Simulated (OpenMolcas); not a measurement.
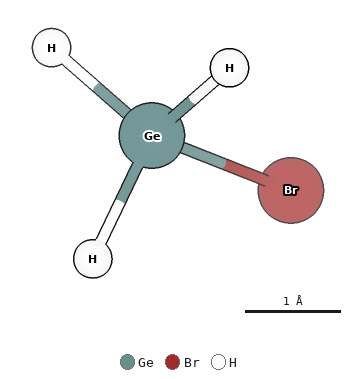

**Figure 1.** The structure (ball-and-stick view, seen at a tilt). Sticks mark near contacts. Bond lengths as drawn: Br–Ge 2.31 Å and Ge–H 1.53 Å.

GeH3Br: single-point calculation (part 1 of 2)

The run: single-point calculation of GeH3Br, SMILES [GeH3][Br]. Method and program: CASPT2/ANO-S-VDZ (OpenMolcas 26.06).

The geometry comes from this level: PBE0-D4/def2-TZVP.

What the program printed:
```
--- Start Module: gateway ---

                                              &GATEWAY

                       available to each process: 1.9 GB of memory, 1 thread

++    Symmetry information:
      ---------------------

                    Character Table for C1

                             E
                    a        1  x, y, xy, Rz, z, xz, Ry, yz, Rx, I
--

++    Basis set information:
      ----------------------

      Basis set label: GE.ANO-S...5S4P1D.

      Electronic valence basis set:
      ------------------
      Associated Effective Charge  32.000000 au
      Associated Actual Charge     32.000000 au
      Nuclear Model: Point charge

      Shell  nPrim  nBasis  Cartesian Spherical Contaminant
         s      17       5        X
         p      15       4        X
         d       9       1                 X

      Basis set label: BR.ANO-S...5S4P1D.

      Electronic valence basis set:
      ------------------
      Associated Effective Charge  35.000000 au
      Associated Actual Charge     35.000000 au
      Nuclear Model: Point charge

      Shell  nPrim  nBasis  Cartesian Spherical Contaminant
         s      17       5        X
         p      15       4        X
         d       9       1                 X

      Basis set label: H.ANO-S...2S.

      Electronic valence basis set:
      ------------------
      Associated Effective Charge   1.000000 au
      Associated Actual Charge      1.000000 au
      Nuclear Model: Point charge

      Shell  nPrim  nBasis  Cartesian Spherical Contaminant
         s       7       2        X
--

++    Molecular structure info:
      -------------------------

                    ************************************************
                    **** Cartesian Coordinates / bohr, angstrom ****
                    ************************************************

     Center  Label                x              y              z                     x              y              z
        1      GE1              0.262748       0.025870      -0.244058              0.139040       0.013690      -0.129150
        2      BR2             -2.926146      -0.288164       2.717936             -1.548450      -0.152490       1.438270
        3      H3               0.242282       2.744241      -1.237960              0.128210       1.452190      -0.655100
        4      H4              -0.325468      -1.882035      -2.339651             -0.172230      -0.995930      -1.238090
        5      H5               2.746622      -0.599894       1.103732              1.453450      -0.317450       0.584070

                    ***************************************
                    *    InterNuclear Distances / bohr    *
                    ***************************************

               1 GE1           2 BR2           3 H3            4 H4            5 H5
    1 GE1      0.000000
    2 BR2      4.363608        0.000000
    3 H3       2.894443        5.906228        0.000000
    4 H4       2.894410        5.906195        4.789415        0.000000
    5 H5       2.894435        5.906195        4.789413        4.789417        0.000000

                    *******************************************
                    *    InterNuclear Distances / angstrom    *
                    *******************************************

               1 GE1           2 BR2           3 H3            4 H4            5 H5
    1 GE1      0.000000
    2 BR2      2.309122        0.000000
    3 H3       1.531673        3.125442        0.000000
    4 H4       1.531656        3.125424        2.534449        0.000000
    5 H5       1.531669        3.125424        2.534448        2.534450        0.000000

                    **************************************
                    *    Valence Bond Angles / degree    *
                    **************************************
                          Atom centers                 Phi
                      3 H3       1 GE1      4 H4       111.66
                      3 H3       1 GE1      5 H5       111.65
                      4 H4       1 GE1      5 H5       111.66
--

            Nuclear Potential Energy            308.23979154 au

--- Stop Module: gateway /rc=_RC_ALL_IS_WELL_ ---
--- Module gateway spent 1 second ---

--- Start Module: seward ---

                                              &SEWARD

                       available to each process: 1.9 GB of memory, 1 thread

               SEWARD will generate:
                  Multipole Moment integrals up to order  2
                  Kinetic Energy integrals
                  Nuclear Attraction integrals (point charge)
                  One-Electron Hamiltonian integrals
                  Velocity integrals
                  Orbital angular momentum around ( -1.3398  -0.1319   1.2444 )
                  Velocity quadrupole around ( -1.3398  -0.1319   1.2444 )
                  RI decomposed two-electron repulsion integrals stored Cholesky style
                   - acCD auxiliary basis
                   - CD Threshold:   1.00E-04

                   Integrals are discarded if absolute value <: 1.00E-14
                   Integral cutoff threshold is set to       <: 1.00E-16

            Nuclear Potential Energy            308.23979154 au

      Basis set specifications :
      Symmetry species         a
      Basis functions           50

--- Stop Module: seward /rc=_RC_ALL_IS_WELL_ ---
--- Module seward spent 1 second ---

--- Start Module: rasscf ---

                                              &RASSCF

                       available to each process: 1.9 GB of memory, 1 thread

      Header of the ONEINT file:
      --------------------------

      OrdInt status: non-squared

      Cartesian coordinates in angstrom:
      -----------------------------------------------------
      No.  Label        X            Y            Z
      -----------------------------------------------------
       1   GE1        0.13904000   0.01369000  -0.12915000
       2   BR2       -1.54845000  -0.15249000   1.43827000
       3   H3         0.12821000   1.45219000  -0.65510000
       4   H4        -0.17223000  -0.99593000  -1.23809000
       5   H5         1.45345000  -0.31745000   0.58407000
      -----------------------------------------------------
      Nuclear repulsion energy =  308.23979154

++    Wave function specifications:
      -----------------------------

      Number of closed shell electrons          64
      Number of electrons in active shells       6
      Max number of holes in RAS1 space          0
      Max nr of electrons in RAS3 space          0
      Number of inactive orbitals               32
      Number of active orbitals                  6
      Number of secondary orbitals              12
      Spin quantum number                      0.0
      State symmetry                             1
--

++    Orbital specifications:
      -----------------------

      Symmetry species                           1
                                                 a
      Frozen orbitals                            0
      Inactive orbitals                         32
      Active orbitals                            6
      RAS1 orbitals                              0
      RAS2 orbitals                              6
      RAS3 orbitals                              0
      Secondary orbitals                        12
      Deleted orbitals                           0
      Number of basis functions                 50
--

++    CI expansion specifications:
      ----------------------------

      Number of CSFs                           175
      Number of spin combinations              210
      Number of determinants                   400
      Number of root(s) required                 1
      Root chosen for geometry opt.              1
      CI root used                               1

      highest root included in the CI            1
      max. size of the explicit Hamiltonian    175
--

++    Optimization specifications:
      ----------------------------

      RASSCF algorithm: LK RI/DF
      Maximum number of macro iterations       200
      Maximum number of SX iterations          100
      Threshold for RASSCF energy            1.000E-08
      Threshold for max MO rotation          1.000E-01
      Threshold for max BLB element          1.000E-04
      Level shift parameter                  5.000E-01
      Make Quasi-Newton update
--

      The MO-coefficients are taken from the file:
      step2.RasOrb
      Title: RASSCF average (pseudo-natural) orbitals

      Total molecular charge    0.00

      ************************************************************************************************************************
      *                                            Wave function control section                                             *
      ************************************************************************************************************************

                                         RASSCF iterations: Energy and convergence statistics
                                         ----------------------------------------------------

          iter iter root      energy       change     param      element    value   shift minimum  type update hh:mm:ss
 Nr of preliminary CI iterations:   1
      Total energies have been shifted. Add                -4000.00 au
        1   1    4    1  -649.59811607    0.00E+00   8.79E-06   32  46 1  1.69E-06   0.00   0.00    SX    NO    0:00:00
        2   1    3    1  -649.59811607   -5.64E-11  -6.36E-06   29  36 1 -6.01E-07   0.00   0.00    SX    NO    0:00:00
        3   1    3    1  -649.59811607   -8.19E-12  -4.51E-06   29  36 1 -4.16E-07   0.00   0.00    SX    NO    0:00:00
        4   1    3    1  -649.59811607   -2.73E-12  -3.21E-06   29  36 1 -2.95E-07   0.00   0.00    SX    NO    0:00:00
      Convergence after  4 iterations
        5   1    3    1  -649.59811607   -1.55E-11  -3.21E-06   29  36 1 -2.06E-07   0.00   0.00    SX    NO    0:00:00

      ************************************************************************************************************************
                                                      Wave function printout:
                       occupation of active orbitals, and spin coupling of open shells (u,d: Spin up or down)
      ************************************************************************************************************************

      Note: transformation to natural orbitals
      has been made, which may change the order of the CSFs.

      printout of CI-coefficients larger than  0.05 for root  1
      energy=   -4649.598116
      conf/sym  111111     Coeff  Weight
             1  222000  -0.98600 0.97219
            29  202200   0.05147 0.00265
            31  202020   0.07118 0.00507
            36  ud2ud0   0.08227 0.00677
            43  022020   0.05807 0.00337

      Natural orbitals and occupation numbers for root  1
      sym 1:   1.978896   1.972859   1.992128   0.020207   0.029076   0.006835
```

Run time: the OpenMolcas run behind this (5 atoms in its input) took 4.8 s of wall time on one thread of Arm Neoverse V1. The command was `pymolcas step3.inp > step3.log`. The host was shared, so the time is rough.
